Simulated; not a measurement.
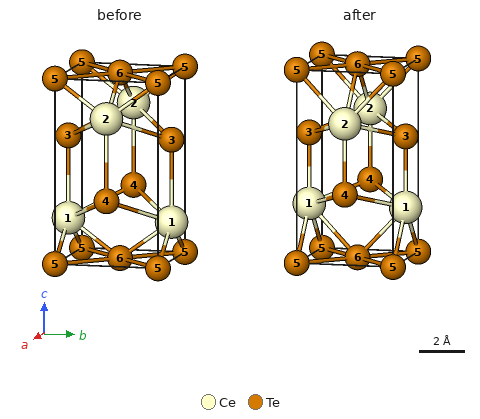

The structure of crystalline CeTe2 (built on the UAs2 type) before (left) and after (right) a relaxation, at one scale.

The picture is a ball-and-stick view of the cell of the calculation, seen slightly off an axis.

Method: DFT PBEsol, scalar-relativistic, plane waves, PAW.

The input:
```yaml
crystal:
  lattice:
    - [4.7638444617, 0.0, 0.0]
    - [0.0, 4.7638444617, 0.0]
    - [0.0, 0.0, 8.3987389219]
  atoms:
    - { symbol: Ce, position: [0.5, 0.0, 0.2058] }
    - { symbol: Ce, position: [0.0, 0.5, 0.7942] }
    - { symbol: Te, position: [0.5, 0.0, 0.6497] }
    - { symbol: Te, position: [0.0, 0.5, 0.3503] }
    - { symbol: Te, position: [0.0, 0.0, 0.0] }
    - { symbol: Te, position: [0.5, 0.5, 0.0] }
basis:
  ecutwfc: 420
  ecutrho_ratio: 4
kpoints:
  mp_grid: { grid: [6, 6, 4] }
hamiltonian:
  xc: pbesol
scf:
  occupations: { method: gaussian, width: 0.05 }
output:
  forces: true
  stress: true
  eigenvalues: true
relax:
  f_tol: 0.01
  max_steps: 60
  cell: { stress_tol: 0.04 }
```

Run as
```bash
dft run input.yaml --threads 4 --pin off --max-ram 8192MiB --backend cpu --events-out ev --progress --plain --runs-dir out
```

Q: What changed between the two?

A: The largest moves relative to the cell, 0.55 Å, are those of Ce1 and Ce2. Ce1 goes along +c. By element the largest moves are Ce 0.55 Å, Te 0.12 Å. Cell: a = b 4.764 → 4.452 Å (−6.5 %), c 8.399 → 8.749 Å (+4.2 %). Volume −9.0 %. Among the contacts that change: Ce1–Te3 3.728 → 3.211 Å, Ce1–Te4 3.580 → 3.256 Å, Ce1–Te5 2.943 → 3.240 Å, Te5–Te6 3.369 → 3.148 Å. Bond angles that change, for instance: Ce1–Te4–Ce1 140.4° → 150.5°, Ce1–Te4–Ce2 109.8° → 104.8°, Ce1–Te4–Ce1 83.4° → 86.3°. The space group stays P4/nmm (No. 129). The energy falls by 2.059 eV per cell of the calculation in 6 accepted moves (7 points after the start). Largest force component: 3.1 eV/Å at the start, 0.0037 eV/Å at the end. Pressure: 1.45 GPa at the start and −0.02 GPa at the end. The SCF was repeated once at an unchanged geometry on a basis and grid sized afresh for the cell, which shifted the energy by 2.1 meV per cell of the calculation at most.

Limits of the set-up: 4f states are treated without a Hubbard U.

A run of the PBEsol cell relaxation behind this (6 atoms in its input) took 59 s of wall time on 4 threads of Intel Xeon at 2.7 GHz, with a peak memory of 0.83 GiB. The host was shared, so the time is rough. The program was a development build.
